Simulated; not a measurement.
**Molecular dynamics, with input and output: GeH$_{3}$Cl$_{2}$F (part 1 of 5)**

The run: molecular dynamics of GeH$_{3}$Cl$_{2}$F. Method and program: RHF/def2-SVP.

It belongs to a series of runs on one base structure; here: dynamics from the highest image of the converged band. Figures and captions count atoms from 1; the log counts them from 0 in places.

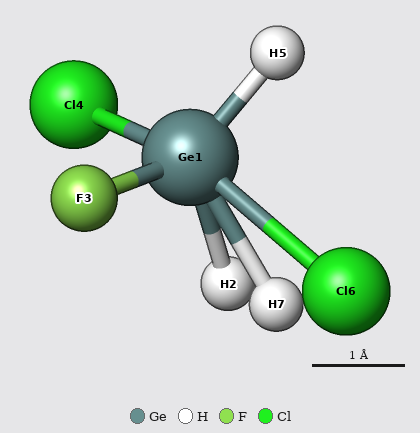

Figure 1. The input geometry (ball-and-stick view, seen at a tilt; atoms are numbered from 1 in the order of the input). Sticks mark near contacts.

### The input
```yaml
crystal:
  periodic: [false, false, false]
  atoms:
    - { symbol: Ge, position_ang: [0.17479, 0.243659, -0.023751] }
    - { symbol: H, position_ang: [-0.669398, 1.336933, 1.04562] }
    - { symbol: F, position_ang: [1.441822, 1.058201, -0.797901] }
    - { symbol: Cl, position_ang: [-1.456711, 0.621045, -1.396256] }
    - { symbol: H, position_ang: [0.172933, -1.238651, 0.205696] }
    - { symbol: Cl, position_ang: [1.469448, 0.45366, 2.179392] }
    - { symbol: H, position_ang: [0.007616, 1.169255, 1.609301] }
basis:
  gaussian: { orbitals: def2-SVP }
hamiltonian:
  xc: hf
md:
  timestep: 0.5
  n_steps: 200
  ensemble: nve
  temperature: 100.0
  initial_velocities: maxwell_boltzmann
  seed: 5144
```

Launched with:
```bash
dft run input.yaml --threads 2 --pin off --max-ram 3072MiB --backend cpu --events-out ev --progress --plain --runs-dir out
```

### The program's output
```
Engine: dft, x86_64-unknown-linux-gnu
Functional definition: HF
  exchange = exact_x
  correlation = 0
983 factors; integrals over basis functions are off by at most 3.1e-4 eV
mean field evaluation 1: about -84213.7894 eV, gradient 3.3e1 eV
mean field evaluation 2: about -84213.8264 eV, gradient 3.3e1 eV
mean field evaluation 4: about -84216.5178 eV, gradient 2.4e0 eV
mean field evaluation 8: about -84216.5423 eV, gradient 2.6e-4 eV
mean field -84216.54226127 eV, -3094.9008440791 hartree, gradient 2.0e-5 eV, S^2 0.000000; 0 other end points of the search recorded, 0 dependent functions left out
the calculation of the forces begins
reference -84216.54226127 eV, -3094.9008440791 hartree; 39, 39 occupied and 58, 58 virtual orbitals, 983 factors
md step     0: t =     0.00 fs  T =   100.0 K  F+E_penalty+E_count = -84216.54226127 eV  E_kin = 0.064630 eV  conserved = -84216.47763127 eV  (35 SCF iters)
these checks for a lower state are left out or cut short: starts, cluster_reference, orbital_swaps, neighbouring_geometries, increment
983 factors; integrals over basis functions are off by at most 3.0e-4 eV
mean field evaluation 16: about -84216.5416 eV, gradient 3.7e-3 eV
mean field -84216.54157259 eV, -3094.9008187704 hartree, gradient 4.8e-5 eV, S^2 0.000000; 0 other end points of the search recorded, 0 dependent functions left out
the calculation of the forces begins
reference -84216.54157259 eV, -3094.9008187704 hartree; 39, 39 occupied and 58, 58 virtual orbitals, 983 factors
md step     1: t =     0.50 fs  T =    98.9 K  F+E_penalty+E_count = -84216.54157259 eV  E_kin = 0.063949 eV  conserved = -84216.47762396 eV  (37 SCF iters)
[... from here on the SCF iterations and repeated set-up lines of each step are left out, up to the last step ...]
md step     2: t =     1.00 fs  T =    95.9 K  F+E_penalty+E_count = -84216.53957253 eV  E_kin = 0.061965 eV  conserved = -84216.47760783 eV  (37 SCF iters)
md step     3: t =     1.50 fs  T =    91.2 K  F+E_penalty+E_count = -84216.53650594 eV  E_kin = 0.058920 eV  conserved = -84216.47758571 eV  (37 SCF iters)
md step     4: t =     2.00 fs  T =    85.3 K  F+E_penalty+E_count = -84216.53271477 eV  E_kin = 0.055154 eV  conserved = -84216.47756085 eV  (37 SCF iters)
md step     5: t =     2.50 fs  T =    79.0 K  F+E_penalty+E_count = -84216.52858729 eV  E_kin = 0.051051 eV  conserved = -84216.47753653 eV  (28 SCF iters)
md step     6: t =     3.00 fs  T =    72.7 K  F+E_penalty+E_count = -84216.52450704 eV  E_kin = 0.046992 eV  conserved = -84216.47751534 eV  (28 SCF iters)
md step     7: t =     3.50 fs  T =    67.0 K  F+E_penalty+E_count = -84216.52080997 eV  E_kin = 0.043311 eV  conserved = -84216.47749903 eV  (28 SCF iters)
md step     8: t =     4.00 fs  T =    62.3 K  F+E_penalty+E_count = -84216.51775466 eV  E_kin = 0.040266 eV  conserved = -84216.47748868 eV  (28 SCF iters)
md step     9: t =     4.50 fs  T =    58.8 K  F+E_penalty+E_count = -84216.51550683 eV  E_kin = 0.038023 eV  conserved = -84216.47748431 eV  (28 SCF iters)
md step    10: t =     5.00 fs  T =    56.7 K  F+E_penalty+E_count = -84216.51413854 eV  E_kin = 0.036654 eV  conserved = -84216.47748499 eV  (28 SCF iters)
md step    11: t =     5.50 fs  T =    55.9 K  F+E_penalty+E_count = -84216.51364018 eV  E_kin = 0.036151 eV  conserved = -84216.47748952 eV  (28 SCF iters)
md step    12: t =     6.00 fs  T =    56.4 K  F+E_penalty+E_count = -84216.51394068 eV  E_kin = 0.036444 eV  conserved = -84216.47749627 eV  (29 SCF iters)
md step    13: t =     6.50 fs  T =    57.9 K  F+E_penalty+E_count = -84216.51493362 eV  E_kin = 0.037430 eV  conserved = -84216.47750368 eV  (28 SCF iters)
md step    14: t =     7.00 fs  T =    60.3 K  F+E_penalty+E_count = -84216.51650399 eV  E_kin = 0.038994 eV  conserved = -84216.47750992 eV  (28 SCF iters)
md step    15: t =     7.50 fs  T =    63.5 K  F+E_penalty+E_count = -84216.51855332 eV  E_kin = 0.041039 eV  conserved = -84216.47751399 eV  (28 SCF iters)
md step    16: t =     8.00 fs  T =    67.3 K  F+E_penalty+E_count = -84216.52101689 eV  E_kin = 0.043501 eV  conserved = -84216.47751542 eV  (28 SCF iters)
md step    17: t =     8.50 fs  T =    71.7 K  F+E_penalty+E_count = -84216.52387184 eV  E_kin = 0.046357 eV  conserved = -84216.47751437 eV  (28 SCF iters)
md step    18: t =     9.00 fs  T =    76.8 K  F+E_penalty+E_count = -84216.52713450 eV  E_kin = 0.049623 eV  conserved = -84216.47751168 eV  (27 SCF iters)
md step    19: t =     9.50 fs  T =    82.5 K  F+E_penalty+E_count = -84216.53084817 eV  E_kin = 0.053340 eV  conserved = -84216.47750854 eV  (35 SCF iters)
md step    20: t =    10.00 fs  T =    89.1 K  F+E_penalty+E_count = -84216.53506490 eV  E_kin = 0.057559 eV  conserved = -84216.47750624 eV  (36 SCF iters)
md step    21: t =    10.50 fs  T =    96.4 K  F+E_penalty+E_count = -84216.53982668 eV  E_kin = 0.062321 eV  conserved = -84216.47750541 eV  (36 SCF iters)
md step    22: t =    11.00 fs  T =   104.7 K  F+E_penalty+E_count = -84216.54515409 eV  E_kin = 0.067647 eV  conserved = -84216.47750681 eV  (36 SCF iters)
md step    23: t =    11.50 fs  T =   113.8 K  F+E_penalty+E_count = -84216.55104394 eV  E_kin = 0.073535 eV  conserved = -84216.47750915 eV  (35 SCF iters)
md step    24: t =    12.00 fs  T =   123.7 K  F+E_penalty+E_count = -84216.55748612 eV  E_kin = 0.079976 eV  conserved = -84216.47751053 eV  (35 SCF iters)
md step    25: t =    12.50 fs  T =   134.6 K  F+E_penalty+E_count = -84216.56449438 eV  E_kin = 0.086986 eV  conserved = -84216.47750831 eV  (36 SCF iters)
md step    26: t =    13.00 fs  T =   146.4 K  F+E_penalty+E_count = -84216.57214696 eV  E_kin = 0.094647 eV  conserved = -84216.47749949 eV  (36 SCF iters)
md step    27: t =    13.50 fs  T =   159.6 K  F+E_penalty+E_count = -84216.58062684 eV  E_kin = 0.103143 eV  conserved = -84216.47748346 eV  (35 SCF iters)
md step    28: t =    14.00 fs  T =   174.5 K  F+E_penalty+E_count = -84216.59023777 eV  E_kin = 0.112777 eV  conserved = -84216.47746075 eV  (36 SCF iters)
md step    29: t =    14.50 fs  T =   191.8 K  F+E_penalty+E_count = -84216.60138666 eV  E_kin = 0.123951 eV  conserved = -84216.47743526 eV  (36 SCF iters)
md step    30: t =    15.00 fs  T =   212.1 K  F+E_penalty+E_count = -84216.61451879 eV  E_kin = 0.137106 eV  conserved = -84216.47741307 eV  (36 SCF iters)
md step    31: t =    15.50 fs  T =   236.1 K  F+E_penalty+E_count = -84216.63002151 eV  E_kin = 0.152621 eV  conserved = -84216.47740015 eV  (36 SCF iters)
md step    32: t =    16.00 fs  T =   264.2 K  F+E_penalty+E_count = -84216.64813138 eV  E_kin = 0.170732 eV  conserved = -84216.47739951 eV  (36 SCF iters)
md step    33: t =    16.50 fs  T =   296.3 K  F+E_penalty+E_count = -84216.66888700 eV  E_kin = 0.191477 eV  conserved = -84216.47740978 eV  (36 SCF iters)
md step    34: t =    17.00 fs  T =   332.2 K  F+E_penalty+E_count = -84216.69215181 eV  E_kin = 0.214726 eV  conserved = -84216.47742611 eV  (36 SCF iters)
md step    35: t =    17.50 fs  T =   371.7 K  F+E_penalty+E_count = -84216.71769355 eV  E_kin = 0.240251 eV  conserved = -84216.47744238 eV  (36 SCF iters)
md step    36: t =    18.00 fs  T =   414.4 K  F+E_penalty+E_count = -84216.74527797 eV  E_kin = 0.267823 eV  conserved = -84216.47745515 eV  (36 SCF iters)
md step    37: t =    18.50 fs  T =   459.9 K  F+E_penalty+E_count = -84216.77472362 eV  E_kin = 0.297258 eV  conserved = -84216.47746524 eV  (36 SCF iters)
md step    38: t =    19.00 fs  T =   508.1 K  F+E_penalty+E_count = -84216.80589130 eV  E_kin = 0.328414 eV  conserved = -84216.47747721 eV  (36 SCF iters)
md step    39: t =    19.50 fs  T =   558.8 K  F+E_penalty+E_count = -84216.83861719 eV  E_kin = 0.361121 eV  conserved = -84216.47749591 eV  (36 SCF iters)
md step    40: t =    20.00 fs  T =   611.3 K  F+E_penalty+E_count = -84216.87263472 eV  E_kin = 0.395111 eV  conserved = -84216.47752391 eV  (36 SCF iters)
md step    41: t =    20.50 fs  T =   665.3 K  F+E_penalty+E_count = -84216.90753675 eV  E_kin = 0.429979 eV  conserved = -84216.47755823 eV  (36 SCF iters)
md step    42: t =    21.00 fs  T =   719.8 K  F+E_penalty+E_count = -84216.94282070 eV  E_kin = 0.465230 eV  conserved = -84216.47759061 eV  (36 SCF iters)
md step    43: t =    21.50 fs  T =   774.3 K  F+E_penalty+E_count = -84216.97801471 eV  E_kin = 0.500404 eV  conserved = -84216.47761043 eV  (35 SCF iters)
md step    44: t =    22.00 fs  T =   828.1 K  F+E_penalty+E_count = -84217.01283182 eV  E_kin = 0.535220 eV  conserved = -84216.47761149 eV  (36 SCF iters)
md step    45: t =    22.50 fs  T =   881.4 K  F+E_penalty+E_count = -84217.04725642 eV  E_kin = 0.569659 eV  conserved = -84216.47759693 eV  (36 SCF iters)
md step    46: t =    23.00 fs  T =   934.4 K  F+E_penalty+E_count = -84217.08148966 eV  E_kin = 0.603909 eV  conserved = -84216.47758035 eV  (36 SCF iters)
md step    47: t =    23.50 fs  T =   987.4 K  F+E_penalty+E_count = -84217.11575926 eV  E_kin = 0.638184 eV  conserved = -84216.47757507 eV  (36 SCF iters)
md step    48: t =    24.00 fs  T =  1040.6 K  F+E_penalty+E_count = -84217.15012215 eV  E_kin = 0.672537 eV  conserved = -84216.47758540 eV  (36 SCF iters)
md step    49: t =    24.50 fs  T =  1093.6 K  F+E_penalty+E_count = -84217.18440420 eV  E_kin = 0.706801 eV  conserved = -84216.47760312 eV  (36 SCF iters)
md step    50: t =    25.00 fs  T =  1146.1 K  F+E_penalty+E_count = -84217.21832644 eV  E_kin = 0.740713 eV  conserved = -84216.47761386 eV  (36 SCF iters)
md step    51: t =    25.50 fs  T =  1197.8 K  F+E_penalty+E_count = -84217.25171920 eV  E_kin = 0.774110 eV  conserved = -84216.47760878 eV  (36 SCF iters)
md step    52: t =    26.00 fs  T =  1248.7 K  F+E_penalty+E_count = -84217.28465698 eV  E_kin = 0.807067 eV  conserved = -84216.47759041 eV  (36 SCF iters)
md step    53: t =    26.50 fs  T =  1299.5 K  F+E_penalty+E_count = -84217.31741994 eV  E_kin = 0.839849 eV  conserved = -84216.47757045 eV  (37 SCF iters)
md step    54: t =    27.00 fs  T =  1350.4 K  F+E_penalty+E_count = -84217.35031446 eV  E_kin = 0.872754 eV  conserved = -84216.47756038 eV  (36 SCF iters)
md step    55: t =    27.50 fs  T =  1401.7 K  F+E_penalty+E_count = -84217.38348112 eV  E_kin = 0.905915 eV  conserved = -84216.47756567 eV  (36 SCF iters)
md step    56: t =    28.00 fs  T =  1453.2 K  F+E_penalty+E_count = -84217.41681106 eV  E_kin = 0.939229 eV  conserved = -84216.47758198 eV  (36 SCF iters)
md step    57: t =    28.50 fs  T =  1504.6 K  F+E_penalty+E_count = -84217.45002797 eV  E_kin = 0.972433 eV  conserved = -84216.47759510 eV  (36 SCF iters)
md step    58: t =    29.00 fs  T =  1555.5 K  F+E_penalty+E_count = -84217.48291026 eV  E_kin = 1.005309 eV  conserved = -84216.47760175 eV  (36 SCF iters)
md step    59: t =    29.50 fs  T =  1605.9 K  F+E_penalty+E_count = -84217.51545415 eV  E_kin = 1.037875 eV  conserved = -84216.47757930 eV  (36 SCF iters)
md step    60: t =    30.00 fs  T =  1656.2 K  F+E_penalty+E_count = -84217.54798141 eV  E_kin = 1.070433 eV  conserved = -84216.47754836 eV  (37 SCF iters)
md step    61: t =    30.50 fs  T =  1707.3 K  F+E_penalty+E_count = -84217.58093539 eV  E_kin = 1.103407 eV  conserved = -84216.47752793 eV  (37 SCF iters)
md step    62: t =    31.00 fs  T =  1759.4 K  F+E_penalty+E_count = -84217.61460881 eV  E_kin = 1.137079 eV  conserved = -84216.47753027 eV  (36 SCF iters)
md step    63: t =    31.50 fs  T =  1812.5 K  F+E_penalty+E_count = -84217.64895975 eV  E_kin = 1.171408 eV  conserved = -84216.47755175 eV  (37 SCF iters)
md step    64: t =    32.00 fs  T =  1866.1 K  F+E_penalty+E_count = -84217.68366772 eV  E_kin = 1.206092 eV  conserved = -84216.47757566 eV  (37 SCF iters)
md step    65: t =    32.50 fs  T =  1919.8 K  F+E_penalty+E_count = -84217.71838050 eV  E_kin = 1.240795 eV  conserved = -84216.47758595 eV  (36 SCF iters)
md step    66: t =    33.00 fs  T =  1973.3 K  F+E_penalty+E_count = -84217.75295027 eV  E_kin = 1.275371 eV  conserved = -84216.47757936 eV  (38 SCF iters)
md step    67: t =    33.50 fs  T =  2026.8 K  F+E_penalty+E_count = -84217.78748615 eV  E_kin = 1.309921 eV  conserved = -84216.47756506 eV  (38 SCF iters)
md step    68: t =    34.00 fs  T =  2080.5 K  F+E_penalty+E_count = -84217.82221097 eV  E_kin = 1.344654 eV  conserved = -84216.47755729 eV  (37 SCF iters)
md step    69: t =    34.50 fs  T =  2134.7 K  F+E_penalty+E_count = -84217.85724057 eV  E_kin = 1.379675 eV  conserved = -84216.47756544 eV  (38 SCF iters)
md step    70: t =    35.00 fs  T =  2189.2 K  F+E_penalty+E_count = -84217.89244063 eV  E_kin = 1.414853 eV  conserved = -84216.47758752 eV  (37 SCF iters)
md step    71: t =    35.50 fs  T =  2243.3 K  F+E_penalty+E_count = -84217.92745603 eV  E_kin = 1.449845 eV  conserved = -84216.47761140 eV  (38 SCF iters)
md step    72: t =    36.00 fs  T =  2296.6 K  F+E_penalty+E_count = -84217.96189892 eV  E_kin = 1.484277 eV  conserved = -84216.47762223 eV  (37 SCF iters)
md step    73: t =    36.50 fs  T =  2348.7 K  F+E_penalty+E_count = -84217.99558116 eV  E_kin = 1.517969 eV  conserved = -84216.47761203 eV  (37 SCF iters)
md step    74: t =    37.00 fs  T =  2399.9 K  F+E_penalty+E_count = -84218.02863481 eV  E_kin = 1.551048 eV  conserved = -84216.47758710 eV  (41 SCF iters)
md step    75: t =    37.50 fs  T =  2450.6 K  F+E_penalty+E_count = -84218.06141559 eV  E_kin = 1.583850 eV  conserved = -84216.47756548 eV  (40 SCF iters)
md step    76: t =    38.00 fs  T =  2501.4 K  F+E_penalty+E_count = -84218.09423463 eV  E_kin = 1.616671 eV  conserved = -84216.47756403 eV  (41 SCF iters)
md step    77: t =    38.50 fs  T =  2552.3 K  F+E_penalty+E_count = -84218.12710106 eV  E_kin = 1.649523 eV  conserved = -84216.47757756 eV  (40 SCF iters)
md step    78: t =    39.00 fs  T =  2602.7 K  F+E_penalty+E_count = -84218.15974453 eV  E_kin = 1.682104 eV  conserved = -84216.47764072 eV  (40 SCF iters)
md step    79: t =    39.50 fs  T =  2652.0 K  F+E_penalty+E_count = -84218.19163902 eV  E_kin = 1.713970 eV  conserved = -84216.47766948 eV  (40 SCF iters)
md step    80: t =    40.00 fs  T =  2699.7 K  F+E_penalty+E_count = -84218.22246495 eV  E_kin = 1.744797 eV  conserved = -84216.47766828 eV  (41 SCF iters)
md step    81: t =    40.50 fs  T =  2745.6 K  F+E_penalty+E_count = -84218.25217902 eV  E_kin = 1.774513 eV  conserved = -84216.47766609 eV  (30 SCF iters)
md step    82: t =    41.00 fs  T =  2790.1 K  F+E_penalty+E_count = -84218.28089260 eV  E_kin = 1.803235 eV  conserved = -84216.47765759 eV  (30 SCF iters)
md step    83: t =    41.50 fs  T =  2833.2 K  F+E_penalty+E_count = -84218.30873170 eV  E_kin = 1.831078 eV  conserved = -84216.47765356 eV  (30 SCF iters)
md step    84: t =    42.00 fs  T =  2874.8 K  F+E_penalty+E_count = -84218.33564930 eV  E_kin = 1.857977 eV  conserved = -84216.47767274 eV  (30 SCF iters)
md step    85: t =    42.50 fs  T =  2914.5 K  F+E_penalty+E_count = -84218.36133680 eV  E_kin = 1.883638 eV  conserved = -84216.47769868 eV  (30 SCF iters)
md step    86: t =    43.00 fs  T =  2951.7 K  F+E_penalty+E_count = -84218.38538214 eV  E_kin = 1.907664 eV  conserved = -84216.47771862 eV  (30 SCF iters)
md step    87: t =    43.50 fs  T =  2985.9 K  F+E_penalty+E_count = -84218.40747841 eV  E_kin = 1.929758 eV  conserved = -84216.47772037 eV  (30 SCF iters)
md step    88: t =    44.00 fs  T =  3017.0 K  F+E_penalty+E_count = -84218.42760325 eV  E_kin = 1.949899 eV  conserved = -84216.47770379 eV  (30 SCF iters)
md step    89: t =    44.50 fs  T =  3045.5 K  F+E_penalty+E_count = -84218.44601569 eV  E_kin = 1.968333 eV  conserved = -84216.47768246 eV  (30 SCF iters)
md step    90: t =    45.00 fs  T =  3071.9 K  F+E_penalty+E_count = -84218.46305033 eV  E_kin = 1.985376 eV  conserved = -84216.47767458 eV  (30 SCF iters)
md step    91: t =    45.50 fs  T =  3096.3 K  F+E_penalty+E_count = -84218.47884395 eV  E_kin = 2.001155 eV  conserved = -84216.47768913 eV  (29 SCF iters)
md step    92: t =    46.00 fs  T =  3118.5 K  F+E_penalty+E_count = -84218.49320123 eV  E_kin = 2.015483 eV  conserved = -84216.47771867 eV  (29 SCF iters)
md step    93: t =    46.50 fs  T =  3137.8 K  F+E_penalty+E_count = -84218.50570495 eV  E_kin = 2.027959 eV  conserved = -84216.47774563 eV  (29 SCF iters)
md step    94: t =    47.00 fs  T =  3153.7 K  F+E_penalty+E_count = -84218.51597872 eV  E_kin = 2.038223 eV  conserved = -84216.47775606 eV  (29 SCF iters)
md step    95: t =    47.50 fs  T =  3165.9 K  F+E_penalty+E_count = -84218.52389807 eV  E_kin = 2.046149 eV  conserved = -84216.47774857 eV  (29 SCF iters)
md step    96: t =    48.00 fs  T =  3174.8 K  F+E_penalty+E_count = -84218.52960955 eV  E_kin = 2.051875 eV  conserved = -84216.47773409 eV  (29 SCF iters)
md step    97: t =    48.50 fs  T =  3180.6 K  F+E_penalty+E_count = -84218.53336882 eV  E_kin = 2.055642 eV  conserved = -84216.47772654 eV  (29 SCF iters)
md step    98: t =    49.00 fs  T =  3183.7 K  F+E_penalty+E_count = -84218.53532896 eV  E_kin = 2.057597 eV  conserved = -84216.47773225 eV  (29 SCF iters)
md step    99: t =    49.50 fs  T =  3183.8 K  F+E_penalty+E_count = -84218.53542794 eV  E_kin = 2.057680 eV  conserved = -84216.47774791 eV  (36 SCF iters)
md step   100: t =    50.00 fs  T =  3180.7 K  F+E_penalty+E_count = -84218.53344271 eV  E_kin = 2.055681 eV  conserved = -84216.47776144 eV  (36 SCF iters)
md step   101: t =    50.50 fs  T =  3174.1 K  F+E_penalty+E_count = -84218.52918484 eV  E_kin = 2.051427 eV  conserved = -84216.47775825 eV  (36 SCF iters)
md step   102: t =    51.00 fs  T =  3164.1 K  F+E_penalty+E_count = -84218.52272056 eV  E_kin = 2.044988 eV  conserved = -84216.47773277 eV  (36 SCF iters)
md step   103: t =    51.50 fs  T =  3151.4 K  F+E_penalty+E_count = -84218.51445823 eV  E_kin = 2.036765 eV  conserved = -84216.47769330 eV  (36 SCF iters)
md step   104: t =    52.00 fs  T =  3136.9 K  F+E_penalty+E_count = -84218.50502242 eV  E_kin = 2.027365 eV  conserved = -84216.47765757 eV  (29 SCF iters)
md step   105: t =    52.50 fs  T =  3121.4 K  F+E_penalty+E_count = -84218.49498261 eV  E_kin = 2.017342 eV  conserved = -84216.47764073 eV  (29 SCF iters)
md step   106: t =    53.00 fs  T =  3105.3 K  F+E_penalty+E_count = -84218.48462856 eV  E_kin = 2.006986 eV  conserved = -84216.47764302 eV  (28 SCF iters)
md step   107: t =    53.50 fs  T =  3088.8 K  F+E_penalty+E_count = -84218.47396650 eV  E_kin = 1.996316 eV  conserved = -84216.47765012 eV  (29 SCF iters)
md step   108: t =    54.00 fs  T =  3071.8 K  F+E_penalty+E_count = -84218.46293188 eV  E_kin = 1.985287 eV  conserved = -84216.47764470 eV  (29 SCF iters)
md step   109: t =    54.50 fs  T =  3054.3 K  F+E_penalty+E_count = -84218.45164645 eV  E_kin = 1.974026 eV  conserved = -84216.47762007 eV  (29 SCF iters)
md step   110: t =    55.00 fs  T =  3037.2 K  F+E_penalty+E_count = -84218.44052576 eV  E_kin = 1.962943 eV  conserved = -84216.47758230 eV  (29 SCF iters)
md step   111: t =    55.50 fs  T =  3021.3 K  F+E_penalty+E_count = -84218.43018334 eV  E_kin = 1.952638 eV  conserved = -84216.47754561 eV  (29 SCF iters)
md step   112: t =    56.00 fs  T =  3007.4 K  F+E_penalty+E_count = -84218.42121347 eV  E_kin = 1.943692 eV  conserved = -84216.47752126 eV  (29 SCF iters)
md step   113: t =    56.50 fs  T =  2996.3 K  F+E_penalty+E_count = -84218.41400801 eV  E_kin = 1.936496 eV  conserved = -84216.47751192 eV  (29 SCF iters)
md step   114: t =    57.00 fs  T =  2988.1 K  F+E_penalty+E_count = -84218.40871619 eV  E_kin = 1.931206 eV  conserved = -84216.47751006 eV  (29 SCF iters)
```

The run behind this (7 atoms in its input) needed 2.1 min of wall time on 2 threads of AMD EPYC 9R45 (Zen 5), with a peak memory of 0.22 GiB. The host was shared, and the program was a development build.
